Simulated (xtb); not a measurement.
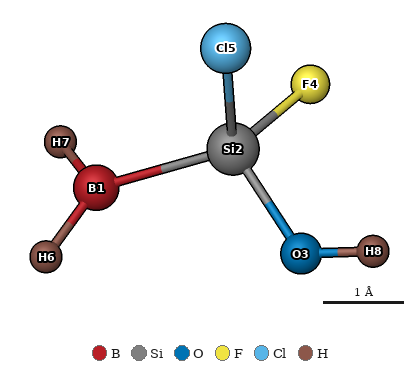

Fig. 1: The structure as given in the input (ball-and-stick view, seen at a tilt; atoms are numbered from 1 in the order of the input).

# Run report: BSiH$_{3}$ClOF, geometry relaxation (part 1 of 2)

System: BSiH$_{3}$ClOF, SMILES B[Si](O)(F)Cl.
Method: GFN2-xTB (xtb 6.7.1).

The geometry comes from this level: GFN2-xTB.

Output
```
* xtb version 6.7.1
   ID    Z sym.   atoms
    1    5 B      1
    2   14 Si     2
    3    8 O      3
    4    9 F      4
    5   17 Cl     5
    6    1 H      6-8

           -------------------------------------------------
          |                Calculation Setup                |
           -------------------------------------------------

          program call               : xtb geom.xyz -u 0 --ohess tight
          coordinate file            : geom.xyz
          omp threads                :                     1

           -------------------------------------------------
          |                 G F N 2 - x T B                 |
           -------------------------------------------------

      * Hamiltonian:
        H0-scaling (s, p, d)           1.850000    2.230000    2.230000
        zeta-weighting                 0.500000
      * Dispersion:
        s8                             2.700000
        a1                             0.520000
        a2                             5.000000
        s9                             5.000000
      * Repulsion:
        kExp                           1.500000    1.000000
        rExp                           1.000000
      * Coulomb:
        alpha                          2.000000
        third order                    shell-resolved
        anisotropic                    true
        a3                             3.000000
        a5                             4.000000
        cn-shift                       1.200000
        cn-exp                         4.000000
        max-rad                        5.000000

          ...................................................
          :                      SETUP                      :
          :.................................................:
          :  # basis functions                  35          :
          :  # atomic orbitals                  33          :
          :  # shells                           15          :
          :  # electrons                        30          :
          :  max. iterations                   250          :
          :  Hamiltonian                  GFN2-xTB          :
          :  restarted?                      false          :
          :  GBSA solvation                  false          :
          :  PC potential                    false          :
          :  electronic temp.          300.0000000     K    :
          :  accuracy                    1.0000000          :
          :  -> integral cutoff          0.2500000E+02      :
          :  -> integral neglect         0.1000000E-07      :
          :  -> SCF convergence          0.1000000E-05 Eh   :
          :  -> wf. convergence          0.1000000E-03 e    :
          :  Broyden damping             0.4000000          :
          :  net charge                          0          :
          :  unpaired electrons                  0          :
          ...................................................

 iter      E             dE          RMSdq      gap      omega  full diag
   1    -17.9406134 -0.179406E+02  0.108E+01    3.22       0.0  T
   2    -18.0433371 -0.102724E+00  0.676E+00    2.00       1.0  T
   3    -18.0484913 -0.515420E-02  0.250E+00    2.63       1.0  T
   4    -18.0488984 -0.407118E-03  0.899E-01    2.73       1.0  T
   5    -18.0511490 -0.225059E-02  0.329E-01    2.77       1.0  T
   6    -18.0513235 -0.174466E-03  0.121E-01    2.79       1.0  T
   7    -18.0513547 -0.311986E-04  0.144E-01    2.73       1.0  T
   8    -18.0513980 -0.432691E-04  0.390E-02    2.76       1.0  T
   9    -18.0513950  0.291014E-05  0.357E-02    2.77       1.0  T
  10    -18.0513998 -0.473953E-05  0.812E-03    2.77       4.4  T
  11    -18.0514000 -0.238297E-06  0.324E-03    2.76      10.9  T
  12    -18.0514000  0.378381E-07  0.520E-03    2.77       6.8  T
  13    -18.0514001 -0.732894E-07  0.154E-03    2.77      23.0  T
  14    -18.0514001 -0.526594E-08  0.563E-04    2.77      62.8  T
  15    -18.0514001 -0.900418E-09  0.267E-04    2.77     132.7  T

   *** convergence criteria satisfied after 15 iterations ***

         #    Occupation            Energy/Eh            Energy/eV
      -------------------------------------------------------------
         1        2.0000           -1.0484283             -28.5292
       ...           ...                  ...                  ...
         9        2.0000           -0.5064299             -13.7807
        10        2.0000           -0.4881193             -13.2824
        11        2.0000           -0.4748953             -12.9226
        12        2.0000           -0.4646634             -12.6441
        13        2.0000           -0.4357767             -11.8581
        14        2.0000           -0.4306419             -11.7184
        15        2.0000           -0.4179140             -11.3720 (HOMO)
        16                         -0.3162956              -8.6068 (LUMO)
        17                         -0.1635023              -4.4491
        18                         -0.1285120              -3.4970
        19                         -0.0804459              -2.1890
        20                         -0.0021117              -0.0575
       ...                                ...                  ...
        33                          0.8668577              23.5884
      -------------------------------------------------------------
                  HL-Gap            0.1016184 Eh            2.7652 eV
             Fermi-level           -0.3671048 Eh           -9.9894 eV

 SCC (total)                   0 d,  0 h,  0 min,  0.010 sec
 SCC setup                      ...        0 min,  0.000 sec (  0.964%)
 Dispersion                     ...        0 min,  0.000 sec (  0.397%)
 classical contributions        ...        0 min,  0.000 sec (  0.165%)
 integral evaluation            ...        0 min,  0.001 sec ( 12.399%)
 iterations                     ...        0 min,  0.006 sec ( 61.151%)
 molecular gradient             ...        0 min,  0.002 sec ( 23.746%)
 printout                       ...        0 min,  0.000 sec (  1.051%)

         :::::::::::::::::::::::::::::::::::::::::::::::::::::
         ::                     SUMMARY                     ::
         :::::::::::::::::::::::::::::::::::::::::::::::::::::
         :: total energy             -17.970979367179 Eh    ::
         :: gradient norm              0.000617030177 Eh/a0 ::
         :: HOMO-LUMO gap              2.765177375935 eV    ::
         ::.................................................::
         :: SCC energy               -18.051395507888 Eh    ::
         :: -> isotropic ES            0.069536851713 Eh    ::
         :: -> anisotropic ES          0.000938499726 Eh    ::
         :: -> anisotropic XC         -0.003204795173 Eh    ::
         :: -> dispersion             -0.004847038176 Eh    ::
         :: repulsion energy           0.080416140709 Eh    ::
         :: add. restraining           0.000000000000 Eh    ::
         :: total charge              -0.000000000000 e     ::
         :::::::::::::::::::::::::::::::::::::::::::::::::::::

      -----------------------------------------------------------
     |                   =====================                   |
     |                        A N C O P T                        |
     |                   =====================                   |
     |               Approximate Normal Coordinate               |
     |                Rational Function Optimizer                |
      -----------------------------------------------------------
      -----------------------------------------------------------
     |                   =====================                   |
     |                        A N C O P T                        |
     |                   =====================                   |
     |               Approximate Normal Coordinate               |
     |                Rational Function Optimizer                |
      -----------------------------------------------------------

          ...................................................
          :                      SETUP                      :
          :.................................................:
          :   optimization level             tight          :
          :   max. optcycles                   200          :
          :   ANC micro-cycles                  20          :
          :   degrees of freedom                18          :
          :.................................................:
          :   RF solver                   davidson          :
          :   write xtbopt.log                true          :
          :   linear?                        false          :
          :   energy convergence         0.1000000E-05 Eh   :
          :   grad. convergence          0.8000000E-03 Eh/α :
          :   maxmium RF displ.          1.0000000          :
          :   Hlow (freq-cutoff)         0.1000000E-01      :
          :   Hmax (freq-cutoff)         5.0000000          :
          :   S6 in model hess.         20.0000000          :
          ...................................................

generating ANC from exact Hessian ...
Using Lindh-Hessian (1995)
 Shifting diagonal of input Hessian by    5.6397615464136132E-003
 Lowest  eigenvalues of input Hessian
    0.000000    0.000000    0.000000    0.000000    0.000000    0.000000
    0.010000    0.011482    0.017920    0.020475    0.029473    0.041137
    0.047975    0.056328    0.079266    0.138482    0.176440    0.344374
 Highest eigenvalues
    0.443529    0.763743    0.856813    1.078705    1.530697    1.870792

........................................................................
.............................. CYCLE    1 ..............................
........................................................................

 iter      E             dE          RMSdq      gap      omega  full diag
   1    -18.0514001 -0.180514E+02  0.212E-04    2.77       0.0  T
   2    -18.0514001 -0.948894E-10  0.674E-05    2.77     524.4  T
   3    -18.0514001 -0.967049E-11  0.511E-05    2.77     691.7  T
     SCC iter.                  ...        0 min,  0.002 sec
     gradient                   ...        0 min,  0.002 sec
 * total energy  :   -17.9709794 Eh     change       -0.1645937E-09 Eh
   gradient norm :     0.0006165 Eh/α   predicted     0.0000000E+00 (-100.00%)
   displ. norm   :     0.0085618 α      lambda       -0.1136149E-05
   maximum displ.:     0.0076079 α      in ANC's #1, #6, #4, ...

   *** GEOMETRY OPTIMIZATION CONVERGED AFTER 1 ITERATIONS ***

------------------------------------------------------------------------
 total energy gain   :        -0.0000000 Eh       -0.0000 kcal/mol
 total RMSD          :         0.0000000 a0        0.0000 Å
 total power (kW/mol):        -0.0000004 (step)   -0.0001 (real)
------------------------------------------------------------------------

 ANCopt (total)                0 d,  0 h,  0 min,  0.006 sec
 optimizer setup                ...        0 min,  0.000 sec (  1.142%)
 model hessian                  ...        0 min,  0.000 sec (  6.071%)
 ANC generation                 ...        0 min,  0.000 sec (  2.024%)
 coordinate transformation      ...        0 min,  0.000 sec (  0.295%)
 single point calculation       ...        0 min,  0.005 sec ( 85.650%)
 optimization log               ...        0 min,  0.000 sec (  1.301%)
 hessian update                 ...        0 min,  0.000 sec (  0.019%)
 rational function              ...        0 min,  0.000 sec (  2.139%)

================
 final structure:
================
8
 xtb: 6.7.1
B           -1.04460000000000        1.10772000000000       -0.09804000000000
Si           0.40576000000000       -0.18205000000000       -0.13505000000000
O            0.06855000000000       -1.46622000000000        0.79341000000000
F            0.70176000000000       -0.82242000000000       -1.60363000000000
Cl           2.23198000000000        0.57532000000000        0.37068000000000
H           -1.60324000000000        1.36308000000000        0.89448000000000
H           -1.38125000000000        1.67015000000000       -1.06410000000000
H            0.62104000000000       -2.24557000000000        0.84224000000000

 Bond Distances (Angstroems)
 ---------------------------
B1-Si2=1.9412        B1-H6=1.1672         B1-H7=1.1674         Si2-B1=1.9412        Si2-O3=1.6201        Si2-F4=1.6292
Si2-Cl5=2.0407       O3-Si2=1.6201        O3-H8=0.9566         F4-Si2=1.6292        Cl5-Si2=2.0407       H6-B1=1.1672
H7-B1=1.1674         H8-O3=0.9566
 B  H  Rav=1.1673 sigma=0.0001  Rmin=1.1672  Rmax=1.1674     2
 O  H  Rav=0.9566 sigma=0.0000  Rmin=0.9566  Rmax=0.9566     1
 Si B  Rav=1.9412 sigma=0.0000  Rmin=1.9412  Rmax=1.9412     1
 Si O  Rav=1.6201 sigma=0.0000  Rmin=1.6201  Rmax=1.6201     1
 Si F  Rav=1.6292 sigma=0.0000  Rmin=1.6292  Rmax=1.6292     1
 Cl Si Rav=2.0407 sigma=0.0000  Rmin=2.0407  Rmax=2.0407     1

 selected bond angles (degree)
 --------------------
H6-B1-Si2=121.28               H7-B1-Si2=121.32               H7-B1-H6=117.40                O3-Si2-B1=111.11
F4-Si2-B1=114.46               F4-Si2-O3=104.05               Cl5-Si2-B1=114.66              Cl5-Si2-O3=109.78
Cl5-Si2-F4=101.93              H8-O3-Si2=123.70

 selected dihedral angles (degree)
 ---------------------------------
O3-Si2-B1-H6= 41.13           O3-Si2-B1-H7=220.19           F4-Si2-B1-H6=158.63           F4-Si2-B1-H7=337.68
Cl5-Si2-B1-H6=275.93          Cl5-Si2-B1-H7= 94.98          H8-O3-Si2-B1=174.11           H8-O3-Si2-F4= 50.45
H8-O3-Si2-Cl5=302.00
           -------------------------------------------------
          |                Final Singlepoint                |
           -------------------------------------------------

          ...................................................
          :                      SETUP                      :
          :.................................................:
          :  # basis functions                  35          :
          :  # atomic orbitals                  33          :
          :  # shells                           15          :
          :  # electrons                        30          :
          :  max. iterations                   250          :
          :  Hamiltonian                  GFN2-xTB          :
          :  restarted?                      false          :
          :  GBSA solvation                  false          :
          :  PC potential                    false          :
          :  electronic temp.          300.0000000     K    :
          :  accuracy                    1.0000000          :
          :  -> integral cutoff          0.2500000E+02      :
          :  -> integral neglect         0.1000000E-07      :
          :  -> SCF convergence          0.1000000E-05 Eh   :
          :  -> wf. convergence          0.1000000E-03 e    :
          :  Broyden damping             0.4000000          :
          :  net charge                          0          :
          :  unpaired electrons                  0          :
          ...................................................

 iter      E             dE          RMSdq      gap      omega  full diag
   1    -18.0514001 -0.180514E+02  0.250E-05    2.77       0.0  T
   2    -18.0514001 -0.770939E-12  0.189E-05    2.77    1869.8  T
   3    -18.0514001 -0.220268E-12  0.134E-05    2.77    2647.1  T

   *** convergence criteria satisfied after 3 iterations ***
```

The xtb run behind this (8 atoms in its input) took 0.37 s of wall time on one thread of Intel Xeon Platinum 8259CL (Skylake/Cascade Lake). Launch command: `xtb geom.xyz -u 0 --ohess tight > geom.out 2> xtb.err`. The host was shared, so the time is rough.
